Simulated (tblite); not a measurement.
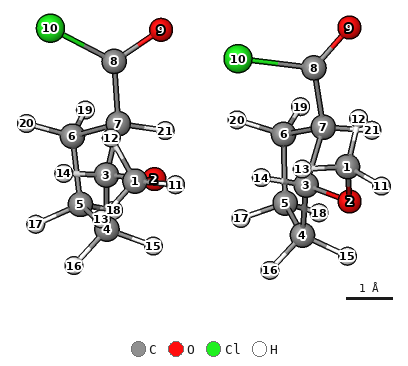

Two geometries of C7H11ClO2, drawn at one scale. One is the start of a relaxation, the other its converged end. Style: ball-and-stick. Shown from a free direction.

Theory: GFN2-xTB geometry optimisation, gas phase in tblite. 

Which of the two is the end point?

Answer. The right one is the relaxed one. The atom that moves furthest after the best rigid fit is H12 (1.18 Å). Largest moves by element: H 1.18 Å, Cl 0.78 Å, O 0.63 Å, C 0.38 Å. Near-neighbour distances that change, for instance: C8–Cl10 1.727 → 1.782 Å, C3–C7 1.499 → 1.554 Å, C8–O9 1.239 → 1.186 Å, C4–H16 1.123 → 1.088 Å. Bond angles that change, for instance: C7–C8–Cl10 126.4° → 113.0°, C7–C8–O9 116.1° → 128.4°, C7–C3–H14 116.9° → 108.8°. Groups turn about O2–C3 by about 45°. Over 119 geometry steps the energy falls by 76.1 kJ/mol.
